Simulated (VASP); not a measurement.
# Te: structure and properties in VASP, part 5 of 7

What structure and properties does r2SCAN + rVV10 give Te, and how near are they to the measured ones? The start is a cell from a database of measured crystal structures.

VASP 6.6.1, plane waves and PAW; the level of theory is named at each step.

So far, gap on the k-mesh (eV): 0.336 in steps 2, 3, 4 and 6. The relaxed cell has a = 4.483, c = 5.945 Å (conventional setting).

### Step 8. Optical spectrum (r2SCAN + rVV10)

Level of this step: r2SCAN with rVV10; plane waves and PAW (Te) (VASP).

LOPTICS sums transitions from filled to empty bands. The mesh is finer than in the run before. NBANDS is raised for it.

INCAR reads:

```
SYSTEM = Te
PREC = Accurate
ENCUT = 400
EDIFF = 1E-06
NELM = 100
ISMEAR = 0
SIGMA = 0.05
LREAL = .FALSE.
ALGO = Normal
METAGGA = R2SCAN
LUSE_VDW = .TRUE.
IVDW_NL = 2
BPARAM = 11.95
CPARAM = 0.0093
LASPH = .TRUE.
NBANDS = 33
LORBIT = 11
LWAVE = .FALSE.
LCHARG = .FALSE.
KPAR = 2
LOPTICS = .TRUE.
NEDOS = 1500
CSHIFT = 0.1
```

POSCAR reads:

```
Te
1.0
    4.4833029524      0.0000000000      0.0000000000
   -2.2416514762      3.8826542496      0.0000000000
    0.0000000000      0.0000000000      5.9449296644
Te
3
Direct
    0.2646617998      0.0000000000      0.3333333333
    0.0000000000      0.2646617998      0.6666666667
    0.7353382002      0.7353382002      0.0000000000
```

KPOINTS reads:

```
Automatic mesh
0
Gamma
9 9 6
0 0 0
```

PAW data sets: Te (PBE family, release 64).

Started as:

```sh
mpirun -np 2 vasp_std
```

What it wrote:

```text
[... set-up lines as in an earlier step ...]
 entering main loop
       N       E                     dE             d eps       ncg     rms          rms(c)
Total rVV10 correction in eV:      0.4842237    27.8910393
Total rVV10 correction in eV:      0.4842237    27.8910393
DAV:   1    -0.960695306650E+01   -0.96070E+01   -0.50104E+03  4092   0.361E+02
DAV:   2    -0.753455661579E+02   -0.65739E+02   -0.62181E+02  5060   0.833E+01
DAV:   3    -0.787831040949E+02   -0.34375E+01   -0.34022E+01  5197   0.182E+01
DAV:   4    -0.788277197939E+02   -0.44616E-01   -0.44606E-01  4895   0.239E+00
DAV:   5    -0.788287617070E+02   -0.10419E-02   -0.10419E-02  5141   0.370E-01    0.992E+00
Total rVV10 correction in eV:      0.4822616    27.8910391
Total rVV10 correction in eV:      0.4822616    27.8910391
DAV:   6    -0.757203623511E+02    0.31084E+01   -0.29953E-01  4352   0.232E+00    0.705E+00
Total rVV10 correction in eV:      0.4916606    27.8910391
Total rVV10 correction in eV:      0.4916606    27.8910391
DAV:   7    -0.757420554331E+02   -0.21693E-01   -0.50543E-02  5304   0.905E-01    0.155E+00
Total rVV10 correction in eV:      0.4896975    27.8910391
Total rVV10 correction in eV:      0.4896975    27.8910391
DAV:   8    -0.757398438312E+02    0.22116E-02   -0.60192E-03  4771   0.287E-01    0.118E-01
Total rVV10 correction in eV:      0.4899244    27.8910391
Total rVV10 correction in eV:      0.4899244    27.8910391
DAV:   9    -0.757399209694E+02   -0.77138E-04   -0.30701E-04  5264   0.627E-02    0.773E-02
Total rVV10 correction in eV:      0.4903335    27.8910391
Total rVV10 correction in eV:      0.4903335    27.8910391
DAV:  10    -0.757400137139E+02   -0.92745E-04   -0.10970E-04  4660   0.369E-02    0.206E-02
Total rVV10 correction in eV:      0.4904855    27.8910391
Total rVV10 correction in eV:      0.4904855    27.8910391
DAV:  11    -0.757400227521E+02   -0.90382E-05   -0.12629E-05  5072   0.126E-02    0.823E-03
Total rVV10 correction in eV:      0.4904921    27.8910391
Total rVV10 correction in eV:      0.4904921    27.8910391
DAV:  12    -0.757400221517E+02    0.60036E-06   -0.39852E-07  3226   0.281E-03
Total rVV10 correction in eV:      0.4904922    27.8910391
Total rVV10 correction in eV:      0.4904922    27.8910391
Total rVV10 correction in eV:      0.4904928    27.8910391
Total rVV10 correction in eV:      0.4904928    27.8910391
   1 F= -.75740022E+02 E0= -.75740022E+02  d E =-.407577E-08
 optical routines
 imaginary and real dielectric function
 direction            1
 direction            2
 direction            3
```

Wall time 2.6 min (2 MPI ranks of Intel Xeon 6975P-C (Granite Rapids), shared host); peak memory 0.75 GiB.

OUTCAR, selected parts (step 8):

```text
   k-points           NKPTS =     62   k-points in BZ     NKDIM =     62   number of bands    NBANDS=     33

   NELECT =      18.0000    total number of electrons

 E-fermi :   5.7440

 k-point     1 :       0.0000    0.0000    0.0000
  band No.  band energies     occupation
    ...
      5       2.7108      2.00000
      6       2.7108      2.00000
      7       3.8682      2.00000
      8       3.8682      2.00000
      9       4.7528      2.00000
     10       6.7123      0.00000
     11       6.7123      0.00000
     12       7.3608      0.00000
     13      10.8924      0.00000
     14      10.8924      0.00000
    ...

  Total       -0.0424844     -0.0424844     -0.0103911      0.0000000      0.0000000     -0.0000000
  in kB       -0.6577583     -0.6577583     -0.1608788      0.0000000      0.0000000     -0.0000000
  external PRESSURE =      -0.4921318 kB  Pullay stress =       0.0000000 kB

 POSITION                                       TOTAL-FORCE (eV/Angst)
 -----------------------------------------------------------------------------------
      1.18656      0.00000      1.98164         0.003921     -0.000000      0.000000
     -0.59328      1.02759      3.96329        -0.001960      0.003395     -0.000000
      1.64837      2.85506      0.00000        -0.001960     -0.003395      0.000000
 -----------------------------------------------------------------------------------
    total drift:                                0.000000      0.000000      0.000000

  FREE ENERGIE OF THE ION-ELECTRON SYSTEM (eV)
  ---------------------------------------------------
  free  energy   TOTEN  =       -75.7400221517 eV

  energy  without entropy=      -75.7400221477  energy(sigma->0) =      -75.74002215

 plasma frequency squared (from intraband transitions) (eV^2)
  --------------------------------------------------------------------------------------
       0.000       0.000       0.000
       0.000       0.000       0.000
       0.000       0.000       0.000

[... 11 parts as in an earlier step ...]

[... 5 further parts left out ...]
```

With so small a gap the low-energy part of the spectrum hangs on the few k-points near the gap and is not converged. These are independent-particle spectra without excitons or local fields, and fine structure depends on the mesh and on CSHIFT.

This step gave:

| Item | Value |
| --- | --- |
| bands | 33 |
| irreducible k-points | 62 |
| Fermi energy | 5.744 eV |
| pressure | -0.04921 GPa |

The imaginary dielectric function has structure finer than the step of the table below, so its rows give means over 1 eV, whole bins alone (the curve runs from 0 to 25.0 eV). Peaks (eV: height): xx 0.4: 23.7, 2.1: 46.9; zz 1.4: 59.6, 1.9: 73.4.

Table of imaginary dielectric function by photon energy; means over each step:

```
photon energy (eV)      xx      zz
                 1    13.9    31.4
                 2    35.0    50.8
                 3    12.5    15.2
                 4    3.73    5.53
                 5    3.09    4.32
                 6    3.10    3.56
                 7    5.29    3.66
                 8    5.52    2.60
                 9    3.33    2.44
                10    2.33    1.52
                11    1.54    1.11
                12    1.15   0.887
                13   0.927   0.632
                14   0.860   0.665
                15   0.679   0.648
                16   0.431   0.414
                17   0.317   0.261
                18   0.215   0.190
                19   0.148   0.131
                20  0.1000  0.0970
                21  0.0635  0.0623
                22  0.0379  0.0391
                23  0.0205  0.0223
                24  0.0114  0.0116
```

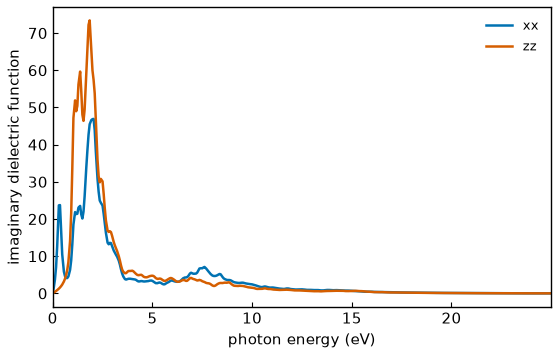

Imaginary dielectric function, plotted against photon energy.

Real dielectric function against photon energy:

```
photon energy (eV)       xx        zz
                 0     41.0      43.0
                 1     37.5      72.4
                 2     5.80     -11.3
                 3    -8.98     -15.2
                 4    -3.15     -6.44
                 5   -0.742     -3.51
                 6     1.17     -2.42
                 7     1.54     -1.89
                 8    -1.61     -2.01
                 9    -2.14     -2.19
                10    -1.82     -1.67
                11    -1.35     -1.22
                12    -1.02    -0.906
                13   -0.716    -0.612
                14   -0.525    -0.277
                15   -0.532    -0.269
                16   -0.385    -0.356
                17   -0.213    -0.140
                18  -0.0592  -0.00545
                19   0.0515     0.102
                20    0.150     0.198
                21    0.255     0.279
                22    0.335     0.354
                23    0.405     0.419
                24    0.470     0.480
```

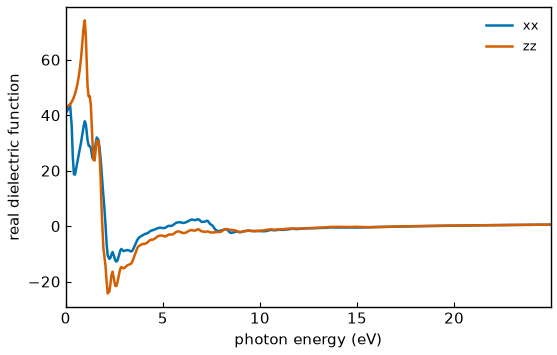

Real dielectric function against photon energy.

The mean of ε2 over directions passes 5 % of its top at 0.17 eV, against a least direct gap of 0.34 eV on this mesh; what lies under the gap is the tail of the broadening by CSHIFT.

### Step 9. Band structure (r2SCAN + rVV10 + SOC)

This step: r2SCAN with rVV10, spin-orbit coupling; plane waves and PAW (Te) (VASP 6.6.1).

The mesh alone shows little of the dispersion and can miss band extrema, so KPOINTS_OPT adds a path through the symmetry points after the self-consistent cycle. Spin-orbit coupling needs spinors and the noncollinear program, where each band holds one electron.

Edit INCAR of step 8 so:

```diff
@@ -15,3 +15,7 @@
 LASPH = .TRUE.
-NBANDS = 33
+LNONCOLLINEAR = .TRUE.
+MAGMOM = 0 0 0 0 0 0 0 0 0
+NBANDS = 30
+GGA_COMPAT = .FALSE.
+LSORBIT = .TRUE.
 LORBIT = 11
@@ -20,4 +24 @@
 KPAR = 2
-LOPTICS = .TRUE.
-NEDOS = 1500
-CSHIFT = 0.1
```

POSCAR is that of step 8.

KPOINTS reads:

```
Automatic mesh
0
Gamma
5 5 3
0 0 0
```

KPOINTS_OPT reads:

```
Line mode
16
Line-mode
Reciprocal
  0.00000000   0.00000000   0.00000000 GAMMA
  0.50000000   0.00000000   0.00000000 M

  0.50000000   0.00000000   0.00000000 M
  0.33333333   0.33333333   0.00000000 K

  0.33333333   0.33333333   0.00000000 K
  0.00000000   0.00000000   0.00000000 GAMMA

  0.00000000   0.00000000   0.00000000 GAMMA
  0.00000000   0.00000000   0.50000000 A

  0.00000000   0.00000000   0.50000000 A
  0.50000000   0.00000000   0.50000000 L

  0.50000000   0.00000000   0.50000000 L
  0.33333333   0.33333333   0.50000000 H

  0.33333333   0.33333333   0.50000000 H
  0.00000000   0.00000000   0.50000000 A

  0.50000000   0.00000000   0.50000000 L
  0.50000000   0.00000000   0.00000000 M

  0.33333333   0.33333333   0.00000000 K
  0.33333333   0.33333333   0.50000000 H
```

Started as:

```sh
mpirun -np 2 vasp_ncl
```

What it wrote:

```text
[... set-up lines as in an earlier step ...]
 entering main loop
       N       E                     dE             d eps       ncg     rms          rms(c)
Total rVV10 correction in eV:      0.4842237    27.8910393
Total rVV10 correction in eV:      0.4842237    27.8910393
DAV:   1     0.217238394312E+01    0.21724E+01   -0.56706E+03   960   0.804E+02
DAV:   2    -0.734930963104E+02   -0.75665E+02   -0.72484E+02  1238   0.143E+02
DAV:   3    -0.790527694628E+02   -0.55597E+01   -0.55103E+01  1186   0.403E+01
DAV:   4    -0.791469908389E+02   -0.94221E-01   -0.94165E-01  1152   0.625E+00
DAV:   5    -0.791492622246E+02   -0.22714E-02   -0.22714E-02  1140   0.102E+00    0.106E+01
Total rVV10 correction in eV:      0.4828506    27.8910391
Total rVV10 correction in eV:      0.4828506    27.8910391
DAV:   6    -0.760401571798E+02    0.31091E+01   -0.47922E-01   966   0.509E+00    0.770E+00
Total rVV10 correction in eV:      0.4877931    27.8910391
Total rVV10 correction in eV:      0.4877931    27.8910391
DAV:   7    -0.760549832170E+02   -0.14826E-01   -0.30136E-02  1122   0.118E+00    0.312E+00
Total rVV10 correction in eV:      0.4915689    27.8910391
Total rVV10 correction in eV:      0.4915689    27.8910391
DAV:   8    -0.760595661699E+02   -0.45830E-02   -0.76512E-03  1096   0.633E-01    0.798E-01
Total rVV10 correction in eV:      0.4908474    27.8910391
Total rVV10 correction in eV:      0.4908474    27.8910391
DAV:   9    -0.760589172524E+02    0.64892E-03   -0.14909E-03  1020   0.241E-01    0.111E-01
Total rVV10 correction in eV:      0.4913086    27.8910391
Total rVV10 correction in eV:      0.4913086    27.8910391
DAV:  10    -0.760590621674E+02   -0.14492E-03   -0.29639E-04  1132   0.102E-01    0.444E-02
Total rVV10 correction in eV:      0.4916033    27.8910391
Total rVV10 correction in eV:      0.4916033    27.8910391
DAV:  11    -0.760591045283E+02   -0.42361E-04   -0.48412E-05  1062   0.471E-02    0.194E-02
Total rVV10 correction in eV:      0.4916682    27.8910391
Total rVV10 correction in eV:      0.4916682    27.8910391
DAV:  12    -0.760591082221E+02   -0.36938E-05   -0.28171E-06  1138   0.129E-02    0.112E-02
Total rVV10 correction in eV:      0.4917523    27.8910391
Total rVV10 correction in eV:      0.4917523    27.8910391
DAV:  13    -0.760591093519E+02   -0.11298E-05   -0.28927E-06  1038   0.133E-02    0.722E-03
Total rVV10 correction in eV:      0.4917501    27.8910391
Total rVV10 correction in eV:      0.4917501    27.8910391
DAV:  14    -0.760591093661E+02   -0.14158E-07   -0.15490E-07   540   0.264E-03
Total rVV10 correction in eV:      0.4917507    27.8910391
Total rVV10 correction in eV:      0.4917507    27.8910391
Total rVV10 correction in eV:      0.4917518    27.8910391
Total rVV10 correction in eV:      0.4917518    27.8910391
   1 F= -.76059109E+02 E0= -.76059109E+02  d E =-.110219E-12  mag=     0.0000     0.0000    -0.0000
 Start KPOINTS_OPT (optional k-point list driver)
k-point batch [1-16\144]
       N       E                     dE             ncg
DAV:   1     0.133610954898E+04   -0.13675E+04      960
DAV:   2     0.743404807560E+02   -0.12618E+04     1288
DAV:   3    -0.207770096002E+02   -0.95117E+02     1162
DAV:   4    -0.225746619791E+02   -0.17977E+01     1212
DAV:   5    -0.226100047050E+02   -0.35343E-01     1156
DAV:   6    -0.226112009525E+02   -0.11962E-02     1284
DAV:   7    -0.226112136815E+02   -0.12729E-04     1156
DAV:   8    -0.226112139820E+02   -0.30050E-06      802
[...]
k-point batch [129-144\144]
       N       E                     dE             ncg
DAV:   1     0.112242682633E+04   -0.65449E+04      960
DAV:   2    -0.441382307035E+02   -0.11666E+04     1270
DAV:   3    -0.123516182105E+03   -0.79378E+02     1192
DAV:   4    -0.125025551338E+03   -0.15094E+01     1060
DAV:   5    -0.125067457908E+03   -0.41907E-01     1084
DAV:   6    -0.125069647866E+03   -0.21900E-02     1144
DAV:   7    -0.125069672616E+03   -0.24750E-04     1076
DAV:   8    -0.125069673711E+03   -0.10949E-05      762
DAV:   9    -0.125069673822E+03   -0.11043E-06      570
```

The job ended after 9.7 min (2 MPI ranks; peak memory 1.1 GiB).

OUTCAR, selected parts (step 9):

```text
   k-points           NKPTS =     16   k-points in BZ     NKDIM =     16   number of bands    NBANDS=     30

   NELECT =      18.0000    total number of electrons

 E-fermi :   5.5389

 k-point     1 :       0.0000    0.0000    0.0000
  band No.  band energies     occupation
    ...
     14       3.8927      1.00000
     15       3.9160      1.00000
     16       3.9160      1.00000
     17       4.7710      1.00000
     18       4.7710      1.00000
     19       6.3807      0.00000
     20       6.3807      0.00000
     21       6.9570      0.00000
     22       6.9570      0.00000
     23       7.5034      0.00000
    ...

  Total        0.1283945      0.1283945      0.2261877     -0.0000000      0.0000000      0.0000000
  in kB        1.9878490      1.9878490      3.5019182     -0.0000000      0.0000000      0.0000000
  external PRESSURE =       2.4925387 kB  Pullay stress =       0.0000000 kB

 POSITION                                       TOTAL-FORCE (eV/Angst)
 -----------------------------------------------------------------------------------
      1.18656      0.00000      1.98164         0.047296      0.000000     -0.000000
     -0.59328      1.02759      3.96329        -0.023648      0.040960      0.000000
      1.64837      2.85506      0.00000        -0.023648     -0.040960      0.000000
 -----------------------------------------------------------------------------------
    total drift:                               -0.000000     -0.000000      0.000000

  FREE ENERGIE OF THE ION-ELECTRON SYSTEM (eV)
  ---------------------------------------------------
  free  energy   TOTEN  =       -76.0591093661 eV

  energy  without entropy=      -76.0591093661  energy(sigma->0) =      -76.05910937

 Spin-Orbit-Coupling matrix elements
 Ion:    1  E_soc:     -0.2181690
 Ion:    2  E_soc:     -0.2181690
 Ion:    3  E_soc:     -0.2181690

 magnetization (x)
# of ion       s       p       d       tot
------------------------------------------
    1       -0.000  -0.000   0.000  -0.000
    2        0.000   0.000  -0.000   0.000
    3        0.000   0.000  -0.000   0.000
--------------------------------------------------
tot          0.000  -0.000   0.000  -0.000

 magnetization (y)
# of ion       s       p       d       tot
------------------------------------------
    1       -0.000   0.000   0.000   0.000
    2       -0.000  -0.000   0.000  -0.000
    3        0.000   0.000  -0.000   0.000
--------------------------------------------------
tot         -0.000   0.000   0.000   0.000

 magnetization (z)
# of ion       s       p       d       tot
------------------------------------------
    1        0.000  -0.000  -0.000  -0.000
    2       -0.000  -0.000   0.000  -0.000
    3        0.000   0.000   0.000   0.000
--------------------------------------------------
tot          0.000  -0.000   0.000  -0.000

[... 7 parts as in an earlier step ...]

[... 9 further parts left out ...]
```

This step gave:

```yaml
scf_cycles: 14
bands: 30
irreducible_k_points: 16
free_energy_toten: -76.0591 eV
fermi_energy: 5.539 eV
pressure: 0.2493 GPa
least_gap_on_mesh_and_path: 0.1311 eV
least_direct_gap_on_mesh_and_path: 0.1311 eV
```

On-site spin-orbit energy by atom:

```
atom  on-site spin-orbit energy (eV)
 Te1                          -0.218
 Te2                          -0.218
 Te3                          -0.218
```

Electronic bands along the path, in eV, zero at the valence-band top; v1 is the highest filled band, c1 the lowest empty one:

```
    point     v4     v3     v2     v1    c1    c2    c3    c4
        Γ  -1.88  -1.88  -1.02  -1.02  0.58  0.58  1.16  1.16
        M  -1.37  -1.37  -1.10  -1.10  0.87  0.87  0.98  0.98
        K  -3.19  -3.16  -2.81  -2.81  2.71  2.75  2.91  2.91
        Γ  -1.88  -1.88  -1.02  -1.02  0.58  0.58  1.16  1.16
        A  -1.45  -1.45  -1.18  -1.18  0.34  0.34  0.51  0.51
        L  -2.32  -2.32  -0.37  -0.37  0.71  0.71  1.75  1.75
        H  -0.37  -0.37  -0.12   0.00  0.13  0.13  1.25  1.30
        A  -1.45  -1.45  -1.18  -1.18  0.34  0.34  0.51  0.51
jump to L  -2.32  -2.32  -0.37  -0.37  0.71  0.71  1.75  1.75
        M  -1.37  -1.37  -1.10  -1.10  0.87  0.87  0.98  0.98
jump to K  -3.19  -3.16  -2.81  -2.81  2.71  2.75  2.91  2.91
        H  -0.37  -0.37  -0.12   0.00  0.13  0.13  1.25  1.30
```

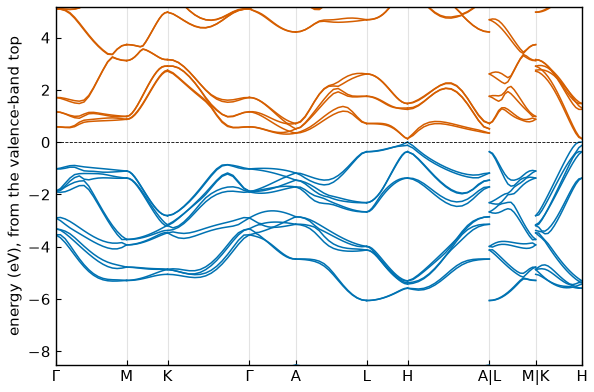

Electronic bands along the path; lines of filled and empty bands in two colours.

The gap moves by -0.17 eV against r2SCAN with rVV10, which ran on another mesh.

The path shows a direct gap of 0.13 eV (valence top at H, conduction bottom at H).

[end of part 5 of 7]

[Lines on the potential files, build, host, timing and source positions are cut from VASP's logs without a mark.]

[Logs are printed without paths, hosts, clocks, repeated set-up lines and the standing remarks that a program may print on its own settings, such as how far it seeks lower states.]

[Hosts, paths, dates, database ids (printed as entryN), source tags and the programs' standing remarks are cut or masked in the printed files.]

[A measured line is paired with the nearest computed mode of its activity, which favours agreement.]

[In band tables of VASP the shares of atoms and orbitals are scaled to a sum of 1 inside the atoms' spheres.]
